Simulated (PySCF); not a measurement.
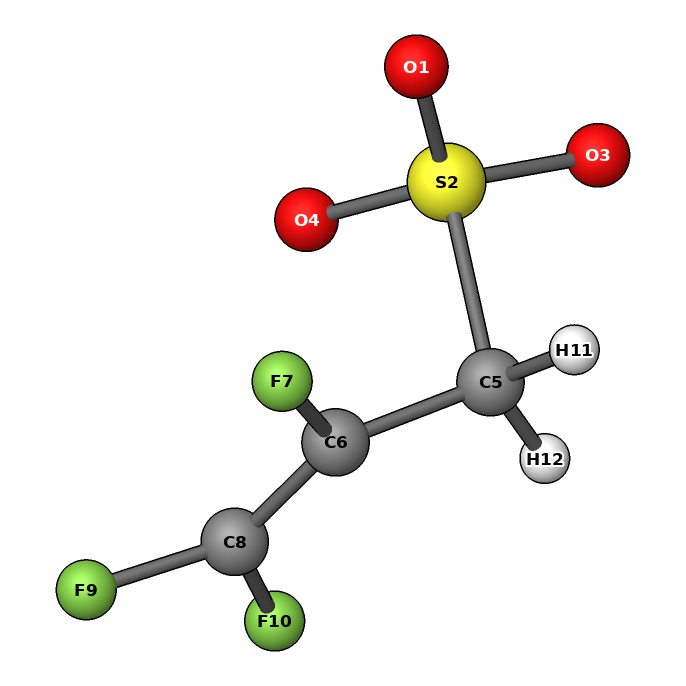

The questions are on isotropic NMR shieldings of the F atoms. State: charge −1, singlet. Computed geometry: GFN2-xTB optimisation. No frequency run is at hand to confirm it as a minimum. Level of theory: GIAO PBE0/pcSseg-1 NMR shielding, non-relativistic, gas phase (PySCF 2.14.0).

List the isotropic NMR shieldings of the F atoms.

```csv
atom,σ (ppm)
F7,353.0
F9,291.1
F10,302.4
```

Time and hardware: the PBE0/pcSseg-1 NMR shielding run behind this (12 atoms in its input) took 34 s of wall time on one thread (processor not recorded).
